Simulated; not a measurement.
# Scatterers in a linear Au-Cl chain, part 2 of 6

Which defect blocks the current most, and in which spin?

DFT PBE, plane waves, PAW; relaxation of a chain's period (the session's first sound run).

So far. Step 2 (The relaxed wire): The cell's length comes to 4.598 Å with no moment.

### Step 3. Bands of the perfect wire

This step: DFT PBE, plane waves, PAW; channels and complex bands of a perfect chain.

At the relaxed period the Bloch states of the perfect chain are found at each energy: those that move forward count the open channels, and those that decay describe how a disturbance dies away inside the wire itself. An energy step of 0.035 eV is under the 0.039 eV that the program asks for its thermal average at 300 K.

The input, input.yaml:

```yaml
crystal:
  lattice:
    - [7.5, 0.0, 0.0]
    - [0.0, 7.5, 0.0]
    - [0.0, 0.0, 4.5981056454]
  atoms:
    - { symbol: Au, position: [0.5, 0.5, 0.0] }
    - { symbol: Cl, position: [0.5, 0.5, 0.5] }
kpoints:
  mp_grid: { grid: [1, 1, 18] }
scf:
  occupations: { method: fermi_dirac, width: 0.05 }
hamiltonian:
  xc: pbe
output:
  transmission:
    e_range: [-2, 2]
    de: 0.035
    kmesh: [1, 1]
    reduced_basis: true
    leads: [[0, 0]]
```

Launch:

```bash
dft run input.yaml --threads 4 --pin off --max-ram 8192MiB --backend cpu --events-out ev --progress --plain --runs-dir out
```

Numbers of over 12 decimals in the logs are rounded to 6 here.

What it wrote:

```text
[...]
Crystal: 2 atoms, lattice volume = 258.643 Å³
Basis set: ecut = 420 eV, 5111 PW (Γ)
Bands: 17, of which v1, the nominal top of the filled ones, is band 13 counted from 1 (12 counted from 0)
Symmetry: 16 space group operations
[...]
k-points: 10 of 18
[...]
SCF iter   1: F=—  HF=-14228.539123 eV  |F-HF|=—  |Δ(HF+E_count)|=         —  Δρ=1.81e-3  dr2=1.11e-2  ethr=1.77e-3  ⟨swp⟩=6.2  Hψ=937  notcnv=0
[...]
SCF iter   6: F=-14228.538562 eV  HF=-14228.538562 eV  |F-HF|=1.25e-8  |Δ(HF+E_count)|=   3.72e-8  Δρ=1.68e-6  dr2=6.72e-9  ethr=3.85e-10  ⟨swp⟩=5.7  Hψ=602  notcnv=0
SCF 1 converged in 6 iterations: F = -14228.538562 eV  dr2 = 6.72e-9
[...]
transmission: 6 of 36 steps passed
transmission: 12 of 36 steps passed
[...]
transmission: 36 of 36 steps passed
Second SCF, for the conductance: iteration 1, dr2 5.031e-9 eV
Second SCF, for the conductance: iteration 2, dr2 4.190e-10 eV
transmission: 6 of 36 steps passed
transmission: 12 of 36 steps passed
[...]
transmission: 36 of 36 steps passed
SCF converged after 6 iterations
Free energy (F): -14228.538562 eV
[...]
Internal energy: -14228.538561 eV  (E = F + TS)
E sigma→0 (E₀):  -14228.538562 eV
Entropy (-TS):   -0.000001 eV (-0.001 meV/atom)
Fermi energy:    -3.193357 eV
[...]
--- Band table (eV; the first three rows and the last of 10) ---
  k-point 0: bands = [... 9 lower, -6.1052, -5.7675, -5.4432, -5.4411, -2.5944, 1.8995, 2.5295, 2.5295]
  k-point 1: bands = [... 9 lower, -5.8067, -5.6415, -5.4427, -5.4406, -2.4629, 1.9200, 2.5189, 2.5189]
  k-point 2: bands = [... 9 lower, -5.4895, -5.4413, -5.4393, -5.4034, -2.0781, 1.9820, 2.4840, 2.4840]
  k-point 9: bands = [... 9 lower, -5.4252, -4.8231, -3.8488, -3.8488, 1.7171, 1.7171, 2.4965, 2.7080]
--- Transmission ---
  basis      : 497 plane waves across, 6 finite elements along
  points     : 1, standing for a mesh of 1 x 1
  filling    : by a second SCF (2 iterations) under fermi_dirac of width 0.025852 eV on a mesh of 1 x 1 x 36, whose Fermi level is -3.206486 eV
  energies   : 115 from -2.000000 to 1.990000 eV about the Fermi level, 0.035000 eV apart; the leads are filled to 0.000000 eV, and channels, transmission and decay are at -0.005000 eV
  crystal 0  : Au1Cl1, at the sites [0, 0], period 4.5981 Å: whole cells are its period
    offset         : up to 0.0000 Å between an atom of the period and one for which it stands
    filled         : 0.2 meV over the level at which it is neutral
    channels       : 0.000000e0 a spin
    conductance    : 1.1715e4 S/m² at 300 K; may be off by some 0.4 % by where its bands' edges are placed, 0.2 % from the distance to neutral
    slowest decay  : 0.1644 /Å at (0.0000, 0.0000)
```

Elapsed: 26 s, on 4 threads of Arm Neoverse V1, shared host; peak memory 0.52 GiB; 91 s of CPU time.

This step gave:

```
channels at the energy nearest the Fermi level, one spin        : 0
conductance of the lead as this run defines it                  : 8.50e-11 G₀
slowest decay in the lead at the energy nearest the Fermi level : 0.1644 Å⁻¹
band gap                                                        : 1.254 eV
```

Table of open channels of the lead, one spin by energy, zero at the Fermi level:

| energy (eV) | open channels of the lead, one spin |
| --- | --- |
| -2.000 | 3 |
| -1.790 | 3 |
| -1.615 | 2 |
| -1.405 | 2 |
| -1.195 | 2 |
| -0.985 | 2 |
| -0.810 | 2 |
| -0.600 | 0 |
| -0.390 | 0 |
| -0.215 | 0 |
| -0.005 | 0 |
| 0.205 | 0 |
| 0.415 | 0 |
| 0.590 | 0 |
| 0.800 | 1 |
| 1.010 | 1 |
| 1.185 | 1 |
| 1.395 | 1 |
| 1.605 | 1 |
| 1.815 | 1 |

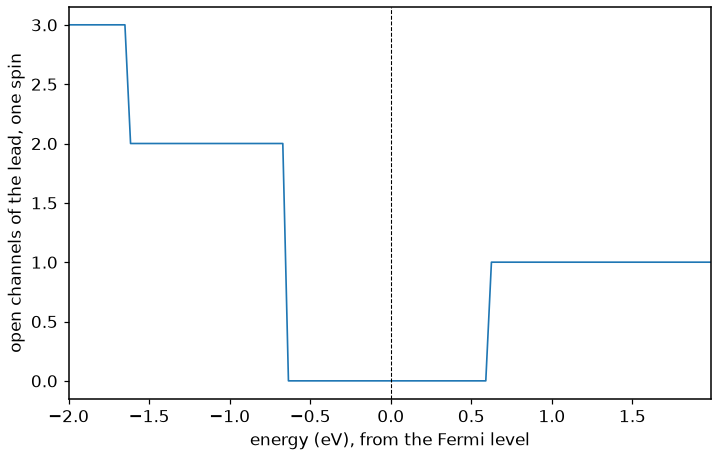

Open channels of the lead, one spin against energy.

The slowest values at each energy, most degenerate partners merged, listed up to 1.5 1/Å. Table of Im kz of the slowest decaying states by energy, zero at the Fermi level:

| energy (eV) | decay 1 (Å⁻¹) | decay 2 (Å⁻¹) | decay 3 (Å⁻¹) | decay 4 (Å⁻¹) |
| --- | --- | --- | --- | --- |
| -2.000 | 0.787 | 0.864 | 0.868 | 1.47 |
| -1.510 | 0.302 | 0.509 | 1.09 | 1.09 |
| -0.985 | 0.302 | 0.691 | 1.19 | 1.19 |
| -0.495 | 0.127 | 0.227 | 0.807 | 1.23 |
| -0.005 | 0.164 | 0.248 | 0.864 | 1.26 |
| 0.485 | 0.0743 | 0.309 | 0.895 | 1.20 |
| 1.010 | 0.349 | 0.914 | 1.13 | 1.23 |
| 1.500 | 0.370 | 0.922 | 1.06 | 1.18 |

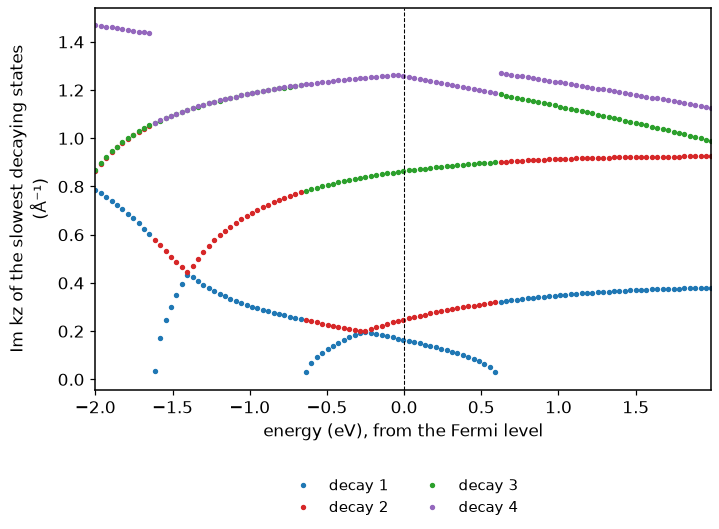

Im kz of the slowest decaying states against energy.

By hand: a barrier of this wire, of length L, would pass T ∝ exp(−2κL) at this energy; with κ = 0.164 Å⁻¹ one decade takes ln 10 / (2κ) = 7.00 Å.

At the computed energy nearest the Fermi level there are 0 channels a spin, and the thermal average gives 8.5e-11 G₀; the gap is 1.25 eV.

### Step 4. Relaxing the junction, 14 atoms, spin collinear, defect one Au replaced by Ta

This step: DFT PBE, plane waves, PAW; relaxation of a junction in a chain, ends held.

System of this step: linear Au-Cl chain, one Au replaced by Ta. The cell holds 14 atoms: 6 Au, 7 Cl and 1 Ta. Cell: a = 7.500 Å, b = 7.500 Å, c = 32.799 Å, α = 90.0°, β = 90.0°, γ = 90.0°. Regions: held atoms, 12 atoms (6 Au and 6 Cl); free atoms, 2 atoms (1 Ta and 1 Cl). Vacuum lies along a and b. The structure's axis is c.

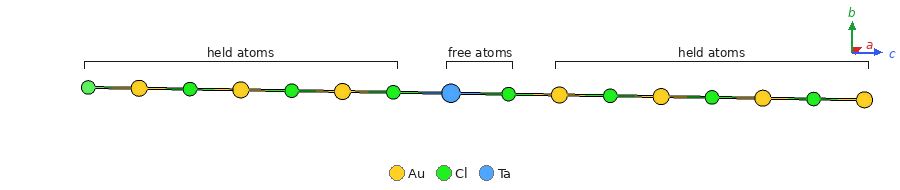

The cell of this step (gold yellow, chlorine green, tantalum blue). Some periodic images of atoms are drawn too.

2 atoms at the defect are free to relax, while 12 stay where the perfect chain has them, so that the ends still repeat as a lead.

The input, input.yaml:

```yaml
crystal:
  lattice:
    - [7.5, 0.0, 0.0]
    - [0.0, 7.5, 0.0]
    - [0.0, 0.0, 32.7987395177]
  atoms:
    - { symbol: Au, position: [0.5, 0.5, 0.0] }
    - { symbol: Cl, position: [0.5, 0.5, 0.070095768] }
    - { symbol: Au, position: [0.5, 0.5, 0.140191535] }
    - { symbol: Cl, position: [0.5, 0.5, 0.210287303] }
    - { symbol: Au, position: [0.5, 0.5, 0.28038307] }
    - { symbol: Cl, position: [0.5, 0.5, 0.350478838] }
    - { symbol: Ta, position: [0.5, 0.5, 0.429904232], spin: 2.0 }
    - { symbol: Cl, position: [0.5, 0.5, 0.509329627] }
    - { symbol: Au, position: [0.5, 0.5, 0.579425394] }
    - { symbol: Cl, position: [0.5, 0.5, 0.649521162] }
    - { symbol: Au, position: [0.5, 0.5, 0.71961693] }
    - { symbol: Cl, position: [0.5, 0.5, 0.789712697] }
    - { symbol: Au, position: [0.5, 0.5, 0.859808465] }
    - { symbol: Cl, position: [0.5, 0.5, 0.929904232] }
magnetization:
  spin_polarized: true
kpoints:
  mp_grid: { grid: [1, 1, 2] }
scf:
  occupations: { method: fermi_dirac, width: 0.05 }
hamiltonian:
  xc: pbe
relax:
  constraints: [{ sites: [0, 1, 2, 3, 4, 5, 8, 9, 10, 11, 12, 13] }]
  f_tol: 0.03
  max_steps: 40
```

What it wrote:

```text
Warning: crystal.symmetry: narrowed to the stabiliser of the relax constraints — unitary ops 16 → 8; lowered at sites 5, 7 (the operations that carried what is held of a site onto what its image site leaves free; the constrained walk keeps no symmetry that its constraints do not admit)
[...]
Crystal: 14 atoms, lattice volume = 1844.929 Å³
Basis set: ecut = 420 eV, 36125 PW (Γ), exchange–correlation on 108×108×450 points (8 copies of the dense FFT grid, shifted against one another)
Bands: 107, of which v1, the nominal top of the filled ones, is band 88 counted from 1 (87 counted from 0)
Symmetry: 8 space group operations
k-points: 2
[...]
Starting moments: Σ|m| = 2 μB on 1 of 14 sites
[...]
SCF iter   1: F=—  HF=-96381.183800 eV  |F-HF|=—  |Δ(HF+E_count)|=         —  Δρ=1.00e-2 (↑1.00e-2 ↓9.57e-3)  dr2=1.14e1  dr2_m=5.86e-2  M=2.128 μB ∫|m|=2.247 μB  β_m=0.30  ethr=3.10e-3  ⟨swp⟩=9.2  Hψ=1732  notcnv=0  defer=5
[...]
spin=Collinear: LDOS preconditioning applied to the charge; magnetization (m = ρ↑ − ρ↓) channel mixes plain (no charge-response kernel on spin).
SCF iter   2: F=—  HF=-96379.601720 eV  |F-HF|=—  |Δ(HF+E_count)|=    1.58e0  Δρ=6.38e-3 (↑6.38e-3 ↓6.11e-3)  dr2=4.60e0  dr2_m=4.21e-2  M=2.198 μB ∫|m|=2.299 μB  β_m=0.51  ethr=3.10e-3  ⟨swp⟩=2.8  Hψ=792  notcnv=0  defer=29
[...]
SCF iter  15: F=-96378.902970 eV  HF=-96378.902971 eV  |F-HF|=1.16e-6  |Δ(HF+E_count)|=   7.01e-7  Δρ=3.91e-6 (↑3.91e-6 ↓3.10e-6)  dr2=1.47e-6  dr2_m=1.97e-8  M=3.850 μB ∫|m|=3.930 μB  ethr=1.28e-8  ⟨swp⟩=2.0  Hψ=1116  notcnv=0
SCF 1 converged in 15 iterations: F = -96378.902970 eV  dr2 = 1.47e-6
[...]
relax step   1: F+E_penalty+E_count = -96378.90297006 eV  Δ(F+E_penalty+E_count) = +0.000e0 eV  max|allowed force component| = 1.448e0 eV/Å  Δτ_max = 0.0000 Å  (15 SCF iters, dr2 threshold 2.25e-5 eV, accepted)
[...]
SCF iter   8: F=-96379.009610 eV  HF=-96379.009641 eV  |F-HF|=3.05e-5  |Δ(HF+E_count)|=   1.15e-5  Δρ=1.81e-5 (↑1.81e-5 ↓1.20e-5)  dr2=3.71e-5  dr2_m=1.07e-6  M=3.815 μB ∫|m|=3.901 μB  ethr=5.11e-8  ⟨swp⟩=2.0  Hψ=1302  notcnv=0
SCF 2 converged in 8 iterations: F = -96379.009610 eV  dr2 = 3.71e-5
relax step   2: F+E_penalty+E_count = -96379.00961016 eV  Δ(F+E_penalty+E_count) = -1.066e-1 eV  max|allowed force component| = 8.927e-1 eV/Å  Δτ_max = 0.0954 Å  (8 SCF iters, dr2 threshold 1.00e-4 eV, accepted)
SCF iter   1: F=—  HF=-96379.138203 eV  |F-HF|=—  |Δ(HF+E_count)|=         —  Δρ=1.94e-3 (↑1.94e-3 ↓1.22e-3)  dr2=2.95e-1  dr2_m=1.68e-2  M=3.661 μB ∫|m|=3.807 μB  β_m=0.30  ethr=6.93e-4  ⟨swp⟩=5.2  Hψ=1061  notcnv=0  defer=42
[...]
SCF iter   8: F=-96379.106908 eV  HF=-96379.106929 eV  |F-HF|=2.11e-5  |Δ(HF+E_count)|=   5.27e-6  Δρ=1.59e-5 (↑1.59e-5 ↓1.46e-5)  dr2=2.75e-5  dr2_m=4.30e-7  M=3.771 μB ∫|m|=3.875 μB  ethr=2.83e-8  ⟨swp⟩=2.0  Hψ=1493  notcnv=0
SCF 3 converged in 8 iterations: F = -96379.106908 eV  dr2 = 2.75e-5
relax step   3: F+E_penalty+E_count = -96379.10690817 eV  Δ(F+E_penalty+E_count) = -9.730e-2 eV  max|allowed force component| = 4.621e-1 eV/Å  Δτ_max = 0.1554 Å  (8 SCF iters, dr2 threshold 4.98e-5 eV, accepted)
[...]
relax step   4: F+E_penalty+E_count = -96379.15229454 eV  Δ(F+E_penalty+E_count) = -4.539e-2 eV  max|allowed force component| = 3.628e-1 eV/Å  Δτ_max = 0.1948 Å  (9 SCF iters, dr2 threshold 5.72e-5 eV, accepted)
[...]
relax step   5: F+E_penalty+E_count = -96379.14525256 eV  Δ(F+E_penalty+E_count) = +7.042e-3 eV  max|allowed force component| = 5.430e-1 eV/Å  Δτ_max = 0.0867 Å  (7 SCF iters, dr2 threshold 3.53e-5 eV, rejected (line search))
SCF iter   1: F=—  HF=-96379.156587 eV  |F-HF|=—  |Δ(HF+E_count)|=         —  Δρ=1.05e-3 (↑1.05e-3 ↓7.55e-4)  dr2=5.35e-2  dr2_m=6.78e-3  M=3.768 μB ∫|m|=3.901 μB  β_m=0.65  ethr=3.09e-4  ⟨swp⟩=3.5  Hψ=829  notcnv=0  defer=42
[...]
SCF iter  12: F=-96379.157039 eV  HF=-96379.157039 eV  |F-HF|=3.76e-8  |Δ(HF+E_count)|=   6.21e-9  Δρ=5.42e-7 (↑5.42e-7 ↓3.78e-7)  dr2=4.43e-8  dr2_m=1.15e-9  M=3.771 μB ∫|m|=3.911 μB  ethr=3.22e-11  ⟨swp⟩=2.0  Hψ=1362  notcnv=0
SCF 6 converged in 12 iterations: F = -96379.157039 eV  dr2 = 4.43e-8
relax step   6: F+E_penalty+E_count = -96379.15703894 eV  Δ(F+E_penalty+E_count) = -4.744e-3 eV  max|allowed force component| = 5.631e-3 eV/Å  Δτ_max = 0.0303 Å  (12 SCF iters, accepted)
SCF converged after 12 iterations
Magnetization: 3.7711 μB (89.8855 up, 86.1145 down)
Absolute magnetization: 3.9149 μB (∫|ρ↑−ρ↓|, with the PAW one-centre terms)
[...]
Per-site moments (μB) at R_I (Å): [(0.00220047, 0.948359), (0.0026897, 0.948359), (0.00571861, 0.948359), (0.00446395, 0.948359), (0.00876417, 0.948359), (-0.013302, 0.948359), (1.413870, 0.963912), (-0.020588, 0.963912), (0.041936, 0.948359), (0.016290, 0.948359), (0.010495, 0.948359), (0.00439025, 0.948359), (0.00289463, 0.948359), (0.00155462, 0.948359)]
Free energy (F): -96379.157039 eV
[...]
Internal energy: -96379.069334 eV  (E = F + TS)
E sigma→0 (E₀):  -96379.113186 eV
Entropy (-TS):   -0.087705 eV (-6.265 meV/atom)
Fermi energy:    -2.525039 eV
[...]
--- Forces (eV/Å), atoms counted from 1 ---
  atom   1  Au     0.00000000     0.00000000    -0.07511951
  atom   2  Cl     0.00000000     0.00000000     0.03573784
  atom   3  Au     0.00000000     0.00000000    -0.15328785
  atom   4  Cl     0.00000000     0.00000000     0.16013382
  atom   5  Au     0.00000000     0.00000000    -0.20816007
  atom   6  Cl     0.00000000     0.00000000     0.79450161
  atom   7  Ta     0.00000000     0.00000000    -0.00563099
  atom   8  Cl    -0.00000000     0.00000000    -0.00181362
  atom   9  Au     0.00000000     0.00000000    -0.81270214
  atom  10  Cl     0.00000000     0.00000000     0.11478658
  atom  11  Au     0.00000000     0.00000000    -0.02046055
  atom  12  Cl     0.00000000     0.00000000     0.15932540
  atom  13  Au     0.00000000     0.00000000    -0.05119307
  atom  14  Cl    -0.00000000     0.00000000     0.06393825
  max |Σ_I F_I| component: 5.57e-5 eV/Å
--- Relaxed structure (6 steps of the walk, 5 accepted, 0 SCFs on fresh bases) ---
  F+E_penalty+E_count = -96379.15703894 eV   max|allowed force component| = 5.631e-3 eV/Å
  atoms:
    - { symbol: Au, position: [0.5, 0.5, -1.4285712295653803e-10] }
    - { symbol: Cl, position: [0.5, 0.5, 0.070096] }
    - { symbol: Au, position: [0.5, 0.5, 0.140192] }
    - { symbol: Cl, position: [0.5, 0.5, 0.210287] }
    - { symbol: Au, position: [0.5, 0.5, 0.280383] }
    - { symbol: Cl, position: [0.5, 0.5, 0.350479] }
    - { symbol: Ta, position: [0.5, 0.5, 0.424133] }
    - { symbol: Cl, position: [0.5, 0.5, 0.495378] }
    - { symbol: Au, position: [0.5, 0.5, 0.579425] }
    - { symbol: Cl, position: [0.5, 0.5, 0.649521] }
    - { symbol: Au, position: [0.5, 0.5, 0.719617] }
    - { symbol: Cl, position: [0.5, 0.5, 0.789713] }
    - { symbol: Au, position: [0.5, 0.5, 0.859808] }
    - { symbol: Cl, position: [0.5, 0.5, 0.929904] }
```

Run time: 96 s. Hardware: 4 threads; peak memory 3.4 GiB.

The steps of the relaxation:

| step | energy less that of the first step (eV) | largest force component (eV/Å) |
| --- | --- | --- |
| 1 | 0.0000 | 1.4478 |
| 2 | -0.1066 | 0.8927 |
| 3 | -0.2039 | 0.4621 |
| 4 | -0.2493 | 0.3628 |
| 5 | -0.2423 | 0.5430 |
| 6 | -0.2541 | 0.0056 |

Relaxation step 5 was tried and not accepted.

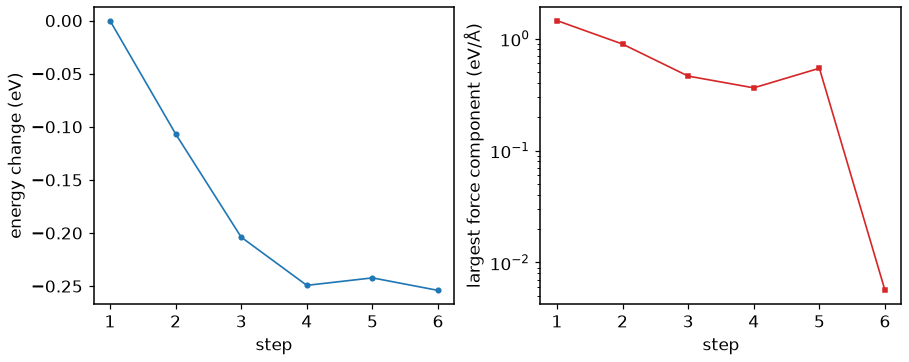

Energy and largest force along the relaxation.

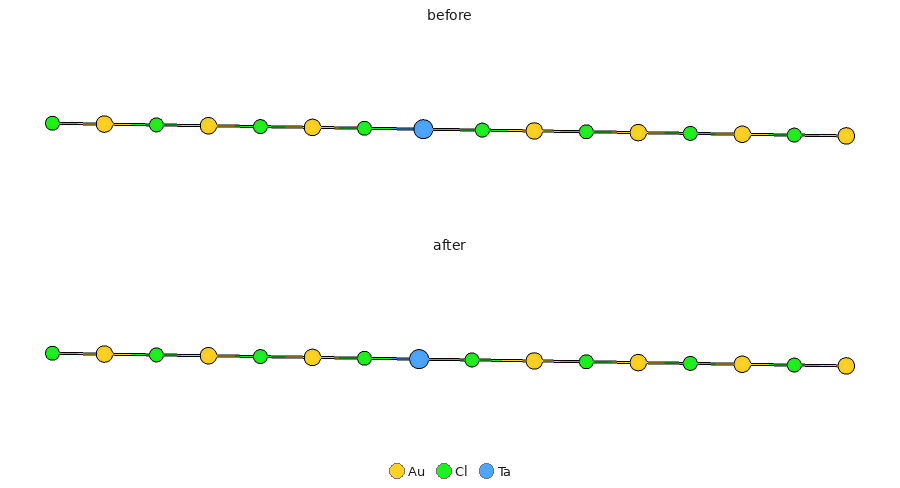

Before and after, at one scale.

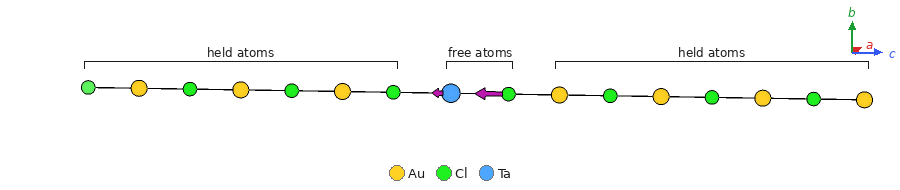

Displacements in the relaxation, exaggerated; the longest in the cell stands for 0.46 Å. Some periodic images of atoms are drawn too.

The atoms that moved most (Å):

| atom | dx | dy | dz | length |
| --- | --- | --- | --- | --- |
| Cl8 | 0.000 | 0.000 | -0.458 | 0.458 |
| Ta7 | 0.000 | 0.000 | -0.189 | 0.189 |

Final coordinates:

```cif
data_structure
_symmetry_space_group_name_H-M 'P 1'
_symmetry_Int_Tables_number 1
_cell_length_a 7.5000
_cell_length_b 7.5000
_cell_length_c 32.7987
_cell_angle_alpha 90.000
_cell_angle_beta 90.000
_cell_angle_gamma 90.000
_cell_volume 1844.93
loop_
_atom_site_label
_atom_site_type_symbol
_atom_site_fract_x
_atom_site_fract_y
_atom_site_fract_z
_atom_site_occupancy
Au1 Au 0.50000 0.50000 0.00000 1
Cl2 Cl 0.50000 0.50000 0.07010 1
Au3 Au 0.50000 0.50000 0.14019 1
Cl4 Cl 0.50000 0.50000 0.21029 1
Au5 Au 0.50000 0.50000 0.28038 1
Cl6 Cl 0.50000 0.50000 0.35048 1
Ta7 Ta 0.50000 0.50000 0.42413 1
Cl8 Cl 0.50000 0.50000 0.49538 1
Au9 Au 0.50000 0.50000 0.57943 1
Cl10 Cl 0.50000 0.50000 0.64952 1
Au11 Au 0.50000 0.50000 0.71962 1
Cl12 Cl 0.50000 0.50000 0.78971 1
Au13 Au 0.50000 0.50000 0.85981 1
Cl14 Cl 0.50000 0.50000 0.92990 1
```

This step gave:

```yaml
energy_at_zero_smearing: -96379.1132 eV
total_moment: 3.771 μB
absolute_moment: 3.915 μB
```

Site moment by atom:

| atom | site moment (μB) |
| --- | --- |
| Au1 | 0.00 |
| Cl2 | 0.00 |
| Au3 | 0.01 |
| Cl4 | 0.00 |
| Au5 | 0.01 |
| Cl6 | -0.01 |
| Ta7 | 1.41 |
| Cl8 | -0.02 |
| Au9 | 0.04 |
| Cl10 | 0.02 |
| Au11 | 0.01 |
| Cl12 | 0.00 |
| Au13 | 0.00 |
| Cl14 | 0.00 |

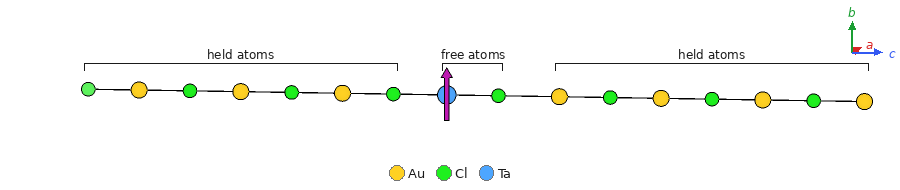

Site moment as arrows, the longest 1.41 μB. Up and down stand for the sign. Arrows give size and sign along the axis of quantisation, drawn up and down the page. Some periodic images of atoms are drawn too.

The largest force component on a free atom ends at 0.006 eV/Å, under the limit of 0.03. Ta ends nearest to Cl at 2.34 Å and Cl at 2.42 Å; its sphere holds +1.41 μB. 1 atom of the wire itself, hydrogen apart, moved by over 0.45 Å, up to 0.46 Å.

[end of part 2 of 6]

[Logs are printed without paths, hosts, clocks, repeated set-up lines and the standing remarks that a program may print on its own settings, such as how far it seeks lower states.]

[Hosts, paths, dates, database ids (printed as entryN), source tags and the programs' standing remarks are cut or masked in the printed files.]
